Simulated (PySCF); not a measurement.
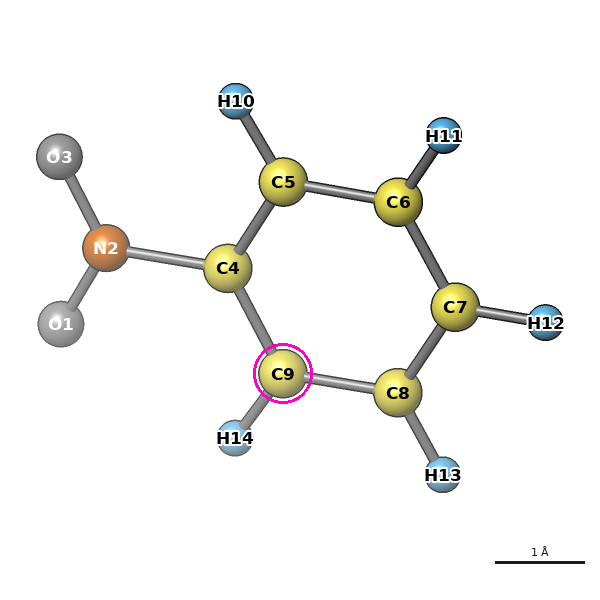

Orthographic view. Depth is shown by fading: the farther an atom, the more it takes the colour of the background. The computed structure is the end point of a PBE0-D3(BJ)/def2-SVP optimisation. No frequency run is at hand to confirm it as a minimum.

Name the neighbours of the circled atom.

The circled atom is C9; it is bonded to C4, C8, H14.

Which atom is nearest the viewer?

H11, 1.5 Å in front of the mean position.

What is the shortest path along bonds from the circled atom to O1?

C9–C4–N2–O1, 3 bonds; through space the two are 2.70 Å apart.

The PBE0-D3(BJ)/def2-SVP geometry optimisation behind this (14 atoms in its input) took 2.8 min (wall time) on one thread of Arm Neoverse V1, with a peak memory of 0.6 GiB. The host was shared with other jobs.
